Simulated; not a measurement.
# Run report: SiO2, single-point calculation

The run: single-point calculation of SiO2 (9 atoms in the cell). Method and program: DFT, revPBE, plane waves, PAW, spin-polarised.

Figures and captions count atoms from 1; the log counts them from 0 in places.

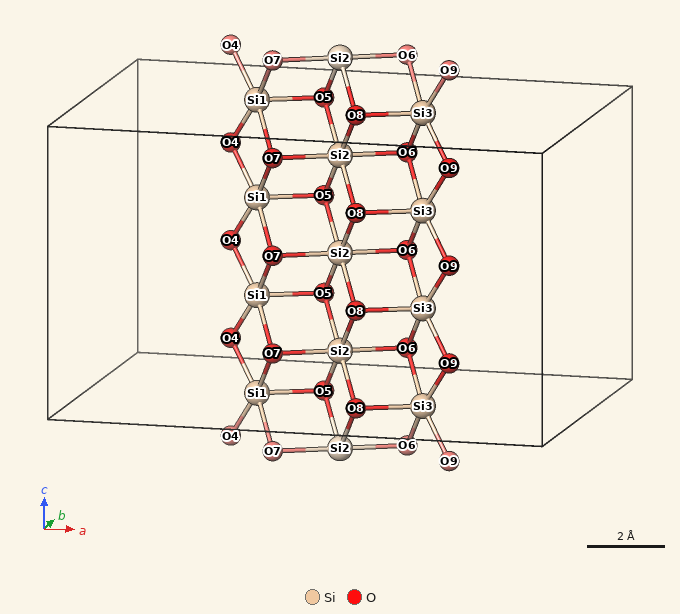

The structure as given in the input (ball-and-stick view of the 3 repeat of the cell, with the vacuum cut short, seen slightly off an axis; neighbours outside the cell are drawn fainter; atoms are numbered from 1 in the order of the input). Near neighbours in the crystal (not all of them lie inside the picture): Si has 5 O at 1.67 to 1.84 Å; Si has 6 O at 1.78 to 1.79 Å; O has 2 Si at 1.67 Å; O has 3 Si at 1.77 to 1.84 Å.

Key numbers

| quantity | value |
| --- | --- |
| outcome | converged |
| electrons treated | 48 |
| free energy | −5332.3574 eV |
| Fermi energy | −2.685 eV |
| gap on the k-point mesh | 5.26 eV |
| net moment of the cell | 0.00 μB |
| integrated absolute moment | 0.00 μB |
| largest force (length of the vector) | 0.498 eV/Å |
| hardware | 4 threads of AMD EPYC (Zen 5), 64 GiB of memory available, shared host |
| wall time | 6.9 s (CPU time 26 s) |
| peak memory | 0.9 GiB |

Remarks

Settings chosen away from the usual ones: scf.occupations.method set to fermi_dirac (from gaussian); scf.occupations.width set to 0.005 (from 0.05); hamiltonian.xc set to revpbe (from pbesol). The program warns: some starting moments were not kept.

The input
```yaml
crystal:
  lattice:
    - [15.2, 0.0, 0.0]
    - [0.0, 11.1, 0.0]
    - [0.0, 0.0, 2.6005647071]
  atoms:
    - { symbol: Si, position: [0.3479260203, 0.5236098505, 0.0], spin: 1.0 }
    - { symbol: Si, position: [0.4999999995, 0.5000000038, 0.5] }
    - { symbol: Si, position: [0.6520739771, 0.4763901467, 0.0], spin: -1.0 }
    - { symbol: O, position: [0.2907426732, 0.5769925276, 0.5], spin: 1.0 }
    - { symbol: O, position: [0.4539551835, 0.5901789625, 0.0] }
    - { symbol: O, position: [0.6050208717, 0.573797087, 0.5] }
    - { symbol: O, position: [0.3949791313, 0.4262029121, 0.5] }
    - { symbol: O, position: [0.5460448199, 0.4098210393, 0.0] }
    - { symbol: O, position: [0.7092573236, 0.4230074705, 0.5], spin: -1.0 }
basis:
  ecutwfc: 420
kpoints:
  mp_grid: { grid: [1, 1, 20] }
hamiltonian:
  xc: revpbe
scf:
  occupations: { method: fermi_dirac, width: 0.005 }
output:
  forces: true
  eigenvalues: true
  stress: true
magnetization:
  spin_polarized: true
```

Run as:
```bash
dft run input.yaml --threads 4 --pin off --max-ram 11264MiB --backend cpu --events-out ev --progress --plain --runs-dir out
```

Log
```
Engine: dft, x86_64-unknown-linux-gnu
Pseudopotentials: kind: paw
Pseudopotential: Si, paw, valence charge 4, recommended cutoff 420 eV (normal), Si.paw
Pseudopotential: O, paw, valence charge 6, recommended cutoff 420 eV (normal), O.paw
Functional definition: revPBE
  parameter kappa = 1.245
  parameter beta = 0.06672455060314922
  exchange = pbe_x(kappa = kappa, mu = beta*pi^2/3)
  correlation = pbe_c(beta = beta)
Crystal: 9 atoms, lattice volume = 438.767 Å³
Basis set: ecut = 420 eV, 8627 PW (Γ), exchange–correlation on 216×150×36 points (8 copies of the dense FFT grid, shifted against one another)
Bands: 35, of which v1, the nominal top of the filled ones, is band 24 counted from 1 (23 counted from 0)
Symmetry: 2 space group operations
Space group: Pm (ITA 6), of the structure as read, at distance tolerance 7.6e-5 Å
Magnetic group: BNS 10.44 (UNI 51), of the structure as read, at distance tolerance 7.6e-5 Å
k-points: 11 of 20
Non-local potential: Si, projectors of the file, l = 0: 2, l = 1: 2, l = 2: 2
Non-local potential: O, projectors of the file, l = 0: 2, l = 1: 2, l = 2: 1
PAW form: soft (Blöchl's): semilocal exchange-correlation on the pseudo side does not see the compensation charge
PAW frozen core: Si, regenerated for the run's functional, and the local potential with it (the file was generated under x = pbe(κ = 0.804, μ = 0.2195149727645171), c = pbe(β = 0.06672455060314922))
PAW frozen core: O, regenerated for the run's functional, and the local potential with it (the file was generated under x = pbe(κ = 0.804, μ = 0.2195149727645171), c = pbe(β = 0.06672455060314922))
PAW one-centre angular grid: Si, 110 points (default); XC on 64 Gauss nodes
PAW one-centre angular grid: O, 110 points (default); XC on 64 Gauss nodes
Initial density: superposition of atomic densities (neutral atoms: chi_scale 0, normalization atom)
Starting moments: Σ|m| = 4 μB on 4 of 9 sites
Starting magnetic order: antiferromagnet; an inversion exchanges its spin sublattices: spin-degenerate at every k-point
Initial wavefunctions: pseudopotential atomic-orbital guess
Functional: x = revpbe(κ = 1.245, μ = 0.2195149727645171), c = pbe(β = 0.06672455060314922)
SCF iter   1: F=—  HF=-5338.781702 eV  |F-HF|=—  |Δ(HF+E_count)|=         —  Δρ=4.50e-2 (↑4.50e-2 ↓4.50e-2)  dr2=2.50e1  dr2_m=2.07e0  M=0.000 μB ∫|m|=0.378 μB  β_m=0.30  ethr=3.10e-3  ⟨swp⟩=9.7  Hψ=4614  notcnv=0  defer=34
preconditioner: auto → Resta (q_TF=auto, 1.887 Å⁻¹)  ε∞=1.5  [insulator: Δε(μ)=7.068 eV  Ē_g=18.301 eV  σ=0.005 eV  W_gap=1.00  n_scr=46 (ndim 8)  ℏωp=12.3 eV  f_vac=0.721  D(μ)=0.00/eV (n_scr^D=0)  ε∞_Penn≈1.5  vacuum switching on, ρ_ref=2.4e-2 e/Å³]
spin=Collinear: Resta preconditioning applied to the charge; magnetization (m = ρ↑ − ρ↓) channel mixes plain (no charge-response kernel on spin).
SCF iter   2: F=—  HF=-5332.428754 eV  |F-HF|=—  |Δ(HF+E_count)|=    6.35e0  Δρ=2.14e-2 (↑2.14e-2 ↓2.14e-2)  dr2=3.08e0  dr2_m=1.05e0  M=0.000 μB ∫|m|=0.323 μB  β_m=0.30  ethr=3.10e-3  ⟨swp⟩=4.2  Hψ=2226  notcnv=0  defer=104
SCF iter   3: F=—  HF=-5332.069983 eV  |F-HF|=—  |Δ(HF+E_count)|=   3.59e-1  Δρ=1.43e-2 (↑1.43e-2 ↓1.43e-2)  dr2=4.97e-1  dr2_m=5.40e-1  M=0.000 μB ∫|m|=0.265 μB  β_m=0.30  ethr=3.10e-3  ⟨swp⟩=3.3  Hψ=1580  notcnv=0  defer=94
SCF iter   4: F=—  HF=-5332.196123 eV  |F-HF|=—  |Δ(HF+E_count)|=   1.26e-1  Δρ=8.49e-3 (↑8.49e-3 ↓8.49e-3)  dr2=3.98e-2  dr2_m=2.76e-1  M=0.000 μB ∫|m|=0.209 μB  β_m=0.30  ethr=1.04e-3  ⟨swp⟩=3.7  Hψ=1346  notcnv=0  defer=94
SCF iter   5: F=—  HF=-5332.277232 eV  |F-HF|=—  |Δ(HF+E_count)|=   8.11e-2  Δρ=6.03e-3 (↑6.03e-3 ↓6.03e-3)  dr2=6.37e-3  dr2_m=1.44e-1  M=0.000 μB ∫|m|=0.164 μB  β_m=0.30  ethr=8.28e-5  ⟨swp⟩=4.1  Hψ=1699  notcnv=0  defer=88
SCF iter   6: F=—  HF=-5332.314114 eV  |F-HF|=—  |Δ(HF+E_count)|=   3.69e-2  Δρ=4.37e-3 (↑4.37e-3 ↓4.37e-3)  dr2=7.41e-4  dr2_m=7.66e-2  M=0.000 μB ∫|m|=0.129 μB  β_m=0.30  ethr=1.33e-5  ⟨swp⟩=4.0  Hψ=1551  notcnv=0  defer=88
SCF iter   7: F=—  HF=-5332.334584 eV  |F-HF|=—  |Δ(HF+E_count)|=   2.05e-2  Δρ=3.19e-3 (↑3.19e-3 ↓3.19e-3)  dr2=7.50e-5  dr2_m=4.10e-2  M=0.000 μB ∫|m|=0.101 μB  β_m=0.30  ethr=1.54e-6  ⟨swp⟩=5.5  Hψ=2031  notcnv=0  defer=88
Mixer restart at iter 7: flushing history
spin-set hold released at iteration 7 (site moments contracting): the magnetisation degrees of freedom join the quasi-Newton model from the next iteration; the mixer history was flushed
SCF iter   8: F=—  HF=-5332.345200 eV  |F-HF|=—  |Δ(HF+E_count)|=   1.06e-2  Δρ=2.35e-3 (↑2.35e-3 ↓2.35e-3)  dr2=3.52e-5  dr2_m=2.21e-2  M=0.000 μB ∫|m|=0.079 μB  β_m=0.65  ethr=1.56e-7  ⟨swp⟩=3.3  Hψ=1957  notcnv=0  defer=88
SCF iter   9: F=—  HF=-5332.357409 eV  |F-HF|=—  |Δ(HF+E_count)|=   1.22e-2  Δρ=1.68e-4 (↑1.68e-4 ↓1.68e-4)  dr2=6.18e-6  dr2_m=1.12e-4  M=0.000 μB ∫|m|=0.012 μB  β_m=0.82  ethr=7.34e-8  ⟨swp⟩=4.9  Hψ=2668  notcnv=0  defer=88
SCF iter  10: F=—  HF=-5332.357516 eV  |F-HF|=—  |Δ(HF+E_count)|=   1.07e-4  Δρ=6.26e-5 (↑6.21e-5 ↓6.26e-5)  dr2=2.71e-5  dr2_m=9.56e-6  M=0.000 μB ∫|m|=0.004 μB  β_m=0.88  ethr=1.29e-8  ⟨swp⟩=3.2  Hψ=1990  notcnv=0  defer=88
SCF iter  11: F=—  HF=-5332.357441 eV  |F-HF|=—  |Δ(HF+E_count)|=   7.53e-5  Δρ=6.39e-5 (↑6.39e-5 ↓6.37e-5)  dr2=6.40e-5  dr2_m=7.87e-7  M=0.000 μB ∫|m|=0.001 μB  β_m=0.88  ethr=1.29e-8  ⟨swp⟩=3.5  Hψ=1946  notcnv=0  defer=88
SCF iter  12: F=—  HF=-5332.357425 eV  |F-HF|=—  |Δ(HF+E_count)|=   1.58e-5  Δρ=5.34e-6 (↑5.34e-6 ↓5.34e-6)  dr2=5.04e-7  dr2_m=1.68e-8  M=0.000 μB ∫|m|=0.000 μB  β_m=0.71  ethr=1.29e-8  ⟨swp⟩=3.1  Hψ=1639  notcnv=0  defer=88
SCF iter  13: F=—  HF=-5332.357425 eV  |F-HF|=—  |Δ(HF+E_count)|=   1.37e-7  Δρ=2.22e-6 (↑2.22e-6 ↓2.21e-6)  dr2=2.88e-8  dr2_m=1.15e-8  M=0.000 μB ∫|m|=0.000 μB  β_m=0.73  ethr=2.08e-10  ⟨swp⟩=17.7  Hψ=5681  notcnv=0
SCF iter  14: F=—  HF=-5332.357425 eV  |F-HF|=—  |Δ(HF+E_count)|=   1.63e-8  Δρ=1.05e-6 (↑1.05e-6 ↓1.05e-6)  dr2=9.90e-9  dr2_m=1.99e-9  M=0.000 μB ∫|m|=0.000 μB  β_m=0.66  ethr=5.99e-11  ⟨swp⟩=6.0  Hψ=2956  notcnv=0
SCF iter  15: F=—  HF=-5332.357425 eV  |F-HF|=—  |Δ(HF+E_count)|=  9.10e-10  Δρ=1.99e-7 (↑1.99e-7 ↓1.99e-7)  dr2=1.48e-10  dr2_m=1.21e-10  M=0.000 μB ∫|m|=0.000 μB  β_m=0.72  ethr=2.06e-11  ⟨swp⟩=4.9  Hψ=2714  notcnv=0
SCF iter  16: F=-5332.357425 eV  HF=-5332.357425 eV  |F-HF|=9.09e-12  |Δ(HF+E_count)|=  1.33e-10  Δρ=5.83e-8 (↑5.83e-8 ↓5.54e-8)  dr2=1.70e-11  dr2_m=7.97e-12  M=0.000 μB ∫|m|=0.000 μB  ethr=1.00e-12  ⟨swp⟩=2.4  Hψ=1507  notcnv=0
SCF 1 converged in 16 iterations: F = -5332.357425 eV  dr2 = 1.70e-11
  greatest PAW one-centre occupation: 0.871 electrons in one spin orbital (limit 2), on the O atom at site 8 (counted from 0), in its partial waves of l = 0
```

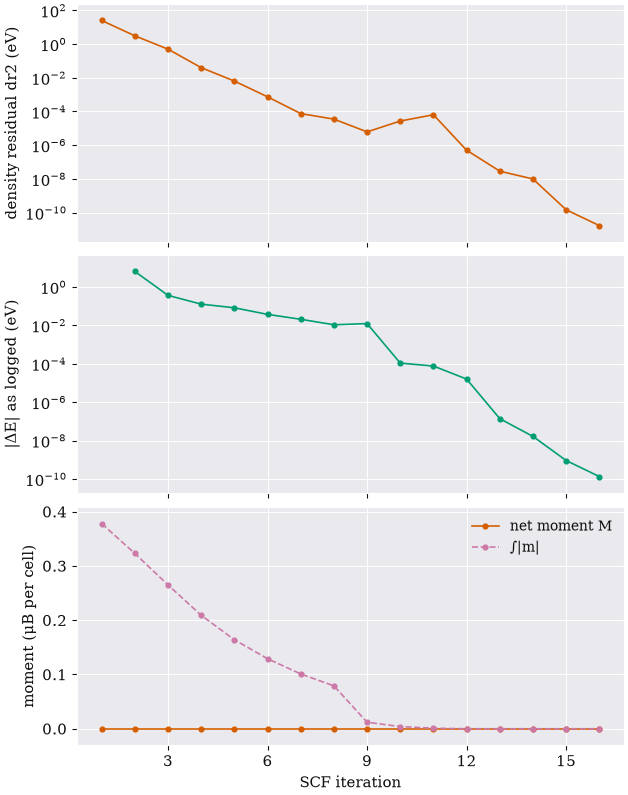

Convergence of the self-consistent field: density residual dr2, size of the energy change and magnetic moment against the SCF iteration. The residual falls unevenly and jumps up by a factor of two or more 2 times on the way down. The net moment stays at 0.0 μB per cell, and ∫|m| falls to zero.

```
WARN: the starting moments were not kept: the SCF closed with an absolute magnetisation of 4.1e-6 μB, where they sum to 4 μB in size (4 sites). That is at most 0.1 of that sum. Measured as dr2_m measures the in/out step, that magnetisation stands 2.2e-12 eV from none, at or under the dr2_threshold of 1.0e-7 eV: it is no larger than a step whose dr2_m would equal this threshold. The system may hold no moment; this SCF shows only that its start led to no more than that. To try another start: raise the starting moments (crystal.atoms[].spin, magnetization.per_species, magnetization.initial_magnetization, or on a non-collinear deck that types none of these the spinor_matrix: blocks that start its atoms; where the total moment is fixed, keep their sum and leave initial_magnetization as it is; typed ones take the place of any that the run laid by itself, positive ones on a crystal's lanthanoids without a Hubbard term where scf.initial_density.shell_occupations: [] is typed) or, if the notice of its spin-set hold's release reads "site moments contracting" or "site moments show no strong build", lengthen the hold (scf.mixing.spin_hold: { on: { confirm: 4 } }). Each may lead to a state that holds a moment. A second SCF, from the converged charge density, with the starting moments and any scf.initial_density.shell_occupations laid on it anew, would have followed, and was not run: the deck does not ask for one (magnetization.retry_lost_moments is false, the default). To let it run, set magnetization.retry_lost_moments: true and run the deck again, where that key's refused combinations let it; where memory then withholds it, that run's warning says so.
SCF converged after 16 iterations
Magnetization: 0.0000 μB (24.0000 up, 24.0000 down)
Absolute magnetization: 0.0000 μB (∫|ρ↑−ρ↓|, with the PAW one-centre terms)
Spin contamination: 0.0000 ħ² per cell (⟨S²⟩ above its minimum at these occupations)
Per-site moments (μB) at R_I (Å): [(-1.3402890373302756e-7, 0.6899156923917086), (5.650532192664501e-11, 0.735886791760162), (1.3461168265001274e-7, 0.6899156889766904), (3.959568360117112e-7, 0.6899156923917086), (3.630438062534482e-7, 0.7313466336478622), (-2.4214266041515943e-8, 0.7401164635232711), (2.557749920563479e-8, 0.7401164589781692), (-3.611810826974973e-7, 0.731346590672718), (-3.9734358336919187e-7, 0.6899156889766904)]
Free energy (F): -5332.357425 eV
Harris-Foulkes:  -5332.357425 eV  (|F-HF|=9.09e-12)
Internal energy: -5332.357425 eV  (E = F + TS)
E sigma→0 (E₀):  -5332.357425 eV
Fermi energy:    -2.685481 eV
--- Per-component energies (eV) ---
  E_band       = -593.198227
  E_kinetic    = 1211.450703
  E_local      = -15397.939608  (includes V_loc(G=0)·N_el)
  E_nonlocal   = 350.778968
  E_hartree    = 7090.933653
  E_xc         = -618.585743
  E_vxc        = -717.502109  (∫ρ·V_xc dr)
  E_paw        = -2501.538730  (= ΣΔE_a)
  E_vpaw       = -221.868178  (= ΣTr[D̂ρ^β])
  E_aug_tail   = 0.014910  (compensation charges beyond the density's cutoff)
  E_ewald      = 4532.678161
  E_core_change = -0.149738  (= ΣΔE_core)
  E_smearing   = -0.000000  (= −TS)
  E_closure    = -0.000000  (closes the sum)
  Σ components = -5332.357425   (vs F -5332.357425, Δ=0.00e0)
--- Forces (eV/Å), atoms counted from 1 ---
  atom   1  Si    -0.14491520    -0.04137110     0.00000000
  atom   2  Si     0.00000108    -0.00000087     0.00000000
  atom   3  Si     0.14491655     0.04137097     0.00000000
  atom   4  O     -0.41859558     0.25890657     0.00000000
  atom   5  O      0.00902867     0.46755129     0.00000000
  atom   6  O      0.12433631     0.48242948     0.00000000
  atom   7  O     -0.12433764    -0.48242941     0.00000000
  atom   8  O     -0.00903075    -0.46755036     0.00000000
  atom   9  O      0.41859540    -0.25890650     0.00000000
  max |Σ_I F_I| component: 1.16e-6 eV/Å
--- Stress (GPa, compression-positive) ---
        1.352987      -0.207744       0.000000
       -0.207744       0.781901       0.000000
        0.000000       0.000000       1.822840
  P = ⅓ Tr σ = 1.3192 GPa (13.192 kbar)
--- Band table (eV; the first three rows and the last of 22) ---
  k-point 0 ↑: bands = ["-26.7013", "-25.4361", "-23.7435", "-23.4681", "-22.7360", "-22.4454", "-12.9955", "-11.5325", "-10.4304", "-10.3369", "-9.5660", "-8.7104", "-8.4652", "-7.9543", "-7.2651", "-7.1935", "-7.1924", "-7.0673", "-6.6551", "-6.4218", "-6.3029", "-6.0555", "-5.8674", "-5.6479", "-0.0563", "0.4833", "2.4838", "2.6386", "2.8418", "2.9959", "3.2154", "3.3580", "3.7058", "3.9302", "3.9364"]
  k-point 1 ↑: bands = ["-26.6672", "-25.4060", "-23.7248", "-23.4529", "-22.7166", "-22.4334", "-12.9709", "-11.5078", "-10.4174", "-10.3317", "-9.6261", "-8.8388", "-8.4846", "-8.1899", "-7.3496", "-7.2174", "-7.1992", "-7.0635", "-6.6158", "-6.5920", "-6.2058", "-6.1869", "-5.8461", "-5.6376", "0.0573", "0.5567", "2.5402", "2.6947", "2.9005", "3.0618", "3.2676", "3.4762", "3.7755", "3.9835", "3.9930"]
  k-point 2 ↑: bands = ["-26.5659", "-25.3166", "-23.6712", "-23.4091", "-22.6598", "-22.3989", "-12.9005", "-11.4395", "-10.3949", "-10.3233", "-9.8817", "-9.0302", "-8.8582", "-8.3378", "-7.7618", "-7.5900", "-7.0738", "-7.0195", "-6.7862", "-6.5554", "-6.5066", "-6.1049", "-5.7948", "-5.6180", "0.3530", "0.7473", "2.6906", "2.8603", "3.0669", "3.2452", "3.4206", "3.7867", "3.9736", "4.1421", "4.1621"]
  k-point 10 ↓: bands = ["-24.4338", "-23.6642", "-23.5172", "-23.2611", "-21.8801", "-21.8073", "-13.4206", "-13.3010", "-12.7741", "-12.0141", "-11.4890", "-11.0057", "-9.9015", "-9.4347", "-9.3939", "-8.2990", "-7.5593", "-7.5496", "-6.9820", "-6.6524", "-6.0791", "-6.0316", "-5.5138", "-5.3149", "1.1646", "1.2283", "3.4882", "3.9786", "4.6704", "5.4340", "6.6829", "6.8098", "6.8377", "7.2263", "7.5601"]
```

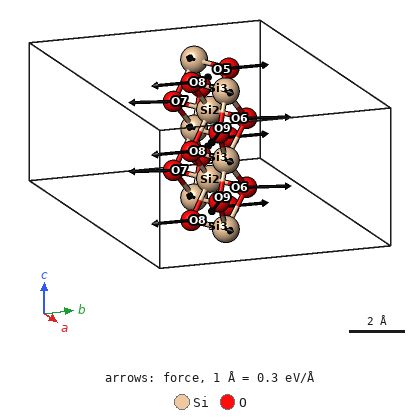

Forces on the atoms as black arrows (ball-and-stick view of the 2 repeat of the cell, with the vacuum cut short, seen slightly off an axis; atoms are numbered from 1 in the order of the input). The largest act on O6, O7 (0.50 eV/Å); O4, O9 (0.49 eV/Å); O5, O8 (0.47 eV/Å); Si1, Si3 (0.15 eV/Å). The geometry is not a stationary point of this energy.

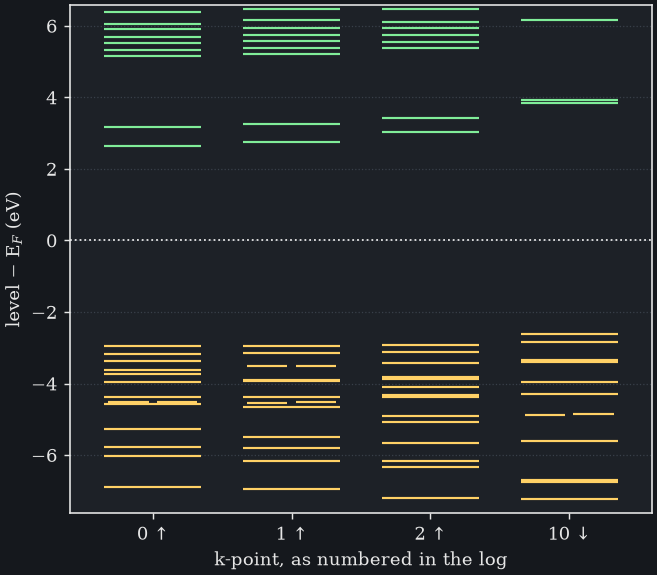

Kohn–Sham levels near the Fermi level (dotted) at the few k-points that the log prints; levels within 0.02 eV of each other stand side by side. Among these points the highest filled and lowest empty levels are 5.26 eV apart, which is the gap on the mesh.
